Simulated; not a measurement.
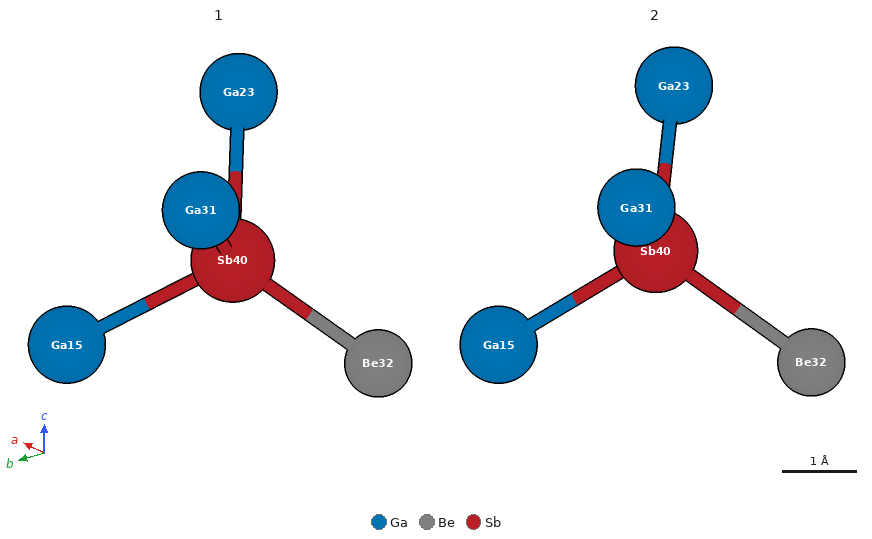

Two geometries of a defect cell of composition Ga$_{31}$BeSb$_{32}$ (cell charge +1), drawn at one scale. One is the start of a relaxation, the other its converged end. Style: ball-and-stick. Shown: the atoms within 4.2 Å of the atom that moves most (axes of the cell of the calculation (origin shifted)), from a free direction.

Theory: DFT, PBEsol, PAW, plane waves. Set-up: plane-wave cutoff 420 eV; k-point mesh 1 × 1 × 1; mesh shifted by (0.25, 0.25, 0.25); collinear spin; atoms relaxed in a fixed cell; force threshold 0.03 eV/Å; at most 80 steps.

**Which geometry has the lower energy?**

Structure 1 is the relaxed one. Over 3 geometry steps the energy falls by 0.766 eV per cell of the calculation. Largest force component: 1.1 eV/Å at the start, 0.018 eV/Å at the end. The largest move is that of Sb40, 0.22 Å along [−1 −1 −1]. Largest moves by element: Sb 0.22 Å, Ga 0.10 Å, Be 0.05 Å. The lattice vectors keep their values. Near-neighbour distances that change, for instance: Be32–Sb40 2.638 → 2.458 Å, Ga15–Sb40 2.641 → 2.659 Å, Ga31–Sb40 2.678 → 2.667 Å. Bond angles that change, for instance: Ga15–Sb40–Ga31 109.5° → 104.4°, Ga31–Sb40–Be32 109.0° → 113.4°, Ga15–Sb40–Be32 109.6° → 114.0°. The program noted that the starting moments weren't kept. The run took 17 s on 1 × NVIDIA GB300 Max-Q with 8 threads of Arm Neoverse-V2, peak memory 2.6 GiB.

Limits of the set-up: the cell is charged, on a uniform background, and energies carry no finite-size correction.
